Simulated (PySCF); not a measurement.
NMR shielding calculation of C₅H₉N

The run: NMR shielding calculation of C₅H₉N. Method and program: GIAO HSE06/pcSseg-1 NMR shielding, non-relativistic, gas phase (PySCF 2.14.0).

The geometry comes from this level: GFN2-xTB. It belongs to a series of runs on one base structure; here: HSE06/pcSseg-1; damp 0.1. Figures and captions count atoms from 1; the log counts them from 0 in places.

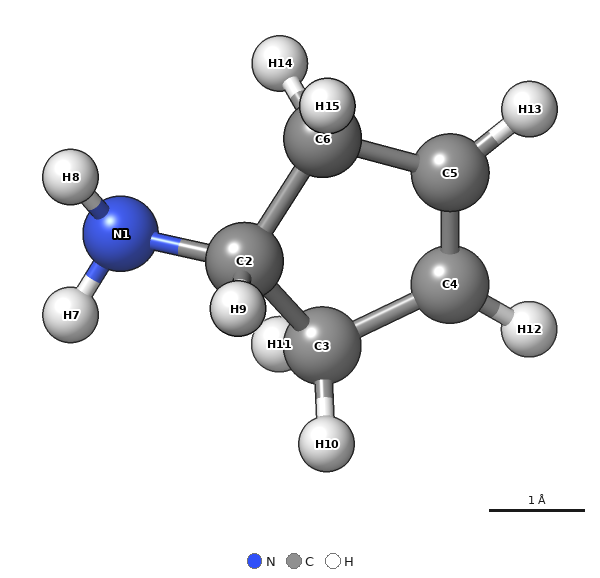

*The input geometry (ball-and-stick view, seen at a tilt; atoms are numbered from 1 in the order of the input).*

Bond lengths as drawn: C–C 1.32 to 1.54 Å, C–H 1.08 to 1.11 Å, C–N 1.45 Å and H–N 1.01 Å.

### The input
```
{"job": {"kind": "nmr", "xc": "HSE06", "basis": "pcSseg-1", "pop": false, "scf": {"damp": 0.1}}, "charge": 0, "multiplicity": 1}
N      1.927367    -0.106404    -0.244361
C      0.646875     0.153187     0.393322
C     -0.188580     1.143094    -0.444927
C     -1.551697     0.525087    -0.488596
C     -1.557079    -0.704059    -0.004946
C     -0.199182    -1.135869     0.455150
H      2.467950     0.749496    -0.312466
H      2.465795    -0.769253     0.303600
H      0.759576     0.557793     1.415642
H     -0.201352     2.145609    -0.014618
H      0.228408     1.211214    -1.453069
H     -2.393930     1.055417    -0.898989
H     -2.404290    -1.366064     0.050086
H      0.215202    -1.877891    -0.232237
H     -0.219476    -1.573365     1.454498
```

The first line tells a small driver script what to run in PySCF; the rest is the geometry in Å.

Machine: 1 CPU thread, shared host.

Run as:
```bash
OMP_NUM_THREADS=1 python <driver script> task.json out
```

### Output
```
damping 0.10 in the first 6 cycles
final grid: 115384 points
cycle   1  E = -250.3054547256  dE =  7.434e-01  |g| = 4.664e-01  |ddm| = 3.397e+00
cycle   2  E = -250.3055824089  dE = -1.277e-04  |g| = 4.844e-01  |ddm| = 8.802e-01
cycle   3  E = -250.2983808350  dE =  7.202e-03  |g| = 5.268e-01  |ddm| = 8.892e-01
cycle   4  E = -250.2844277102  dE =  1.395e-02  |g| = 5.752e-01  |ddm| = 9.799e-01
cycle   5  E = -250.2703140262  dE =  1.411e-02  |g| = 6.430e-01  |ddm| = 1.065e+00
cycle   6  E = -250.1862766728  dE =  8.404e-02  |g| = 8.662e-01  |ddm| = 1.392e+00
cycle   7  E = -250.0551964904  dE =  1.311e-01  |g| = 1.202e+00  |ddm| = 1.759e+00
cycle   8  E = -250.3610555729  dE = -3.059e-01  |g| = 5.899e-02  |ddm| = 8.706e-01
cycle   9  E = -250.3616377161  dE = -5.821e-04  |g| = 3.820e-02  |ddm| = 8.307e-02
cycle  10  E = -250.3619753746  dE = -3.377e-04  |g| = 2.853e-03  |ddm| = 3.432e-02
cycle  11  E = -250.3619761430  dE = -7.685e-07  |g| = 2.083e-03  |ddm| = 4.329e-03
cycle  12  E = -250.3619771954  dE = -1.052e-06  |g| = 5.142e-04  |ddm| = 2.128e-03
cycle  13  E = -250.3619772791  dE = -8.368e-08  |g| = 1.612e-04  |ddm| = 5.749e-04
cycle  14  E = -250.3619772644  dE =  1.466e-08  |g| = 1.916e-05  |ddm| = 1.589e-04
cycle  15  E = -250.3619772645  dE = -7.628e-11  |g| = 6.459e-06  |ddm| = 2.753e-05
converged SCF energy = -250.3619772645

GIAO shielding tensors (ppm)
atom      isotropic    diamagn.    paramagn.     s11        s22        s33       span
  0 N      212.538     312.546    -100.008    178.061    221.054    238.499     60.438
  1 C      130.377     244.814    -114.437    108.369    131.668    151.094     42.725
  2 C      138.561     246.703    -108.143    109.618    141.340    164.725     55.107
  3 C       49.632     253.999    -204.367    -58.599     69.393    138.102    196.702
  4 C       49.578     253.988    -204.410    -58.769     69.347    138.157    196.926
  5 C      138.412     246.687    -108.275    109.386    141.143    164.708     55.322
  6 H       30.803      30.585       0.219     23.501     28.586     40.323     16.821
  7 H       30.803      30.564       0.238     23.497     28.571     40.339     16.842
  8 H       27.463      31.197      -3.734     24.101     26.031     32.255      8.154
  9 H       29.026      30.235      -1.209     25.140     27.538     34.399      9.259
 10 H       29.318      29.989      -0.671     25.845     28.598     33.512      7.667
 11 H       25.952      30.531      -4.578     24.599     25.353     27.905      3.305
 12 H       25.950      30.525      -4.575     24.600     25.340     27.909      3.309
 13 H       29.306      29.972      -0.666     25.835     28.593     33.489      7.654
 14 H       29.020      30.226      -1.207     25.148     27.531     34.381      9.233
```

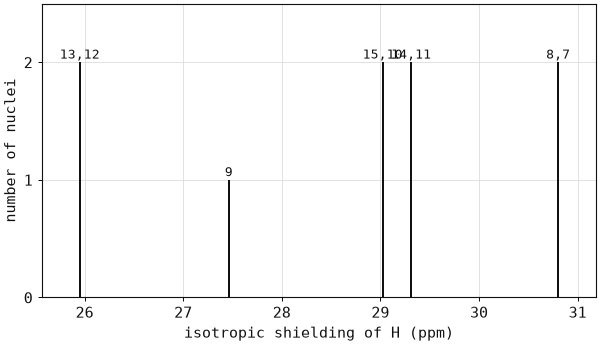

*Isotropic shieldings of the hydrogen nuclei in this fixed geometry, labelled by atom number; shielding grows to the right, so chemical shift grows to the left.*

The least shielded is H13 (25.9 ppm), the most shielded H7 (30.8 ppm).

### Key numbers

- outcome: converged
- total energy: −250.361977 hartree
- HOMO: −6.36 eV
- LUMO: 0.38 eV
- dipole moment: 1.35 D
- isotropic shielding, N: 212.5 ppm
- isotropic shielding, C: 49.6 to 138.6 ppm
- isotropic shielding, H: 25.9 to 30.8 ppm
- wall time: 38 s
- peak memory: 0.85 GiB

Settings chosen away from the usual ones: HSE06/pcSseg-1; damp 0.1.

Hardware used: one thread of Arm Neoverse V1. The machine was shared with other jobs.
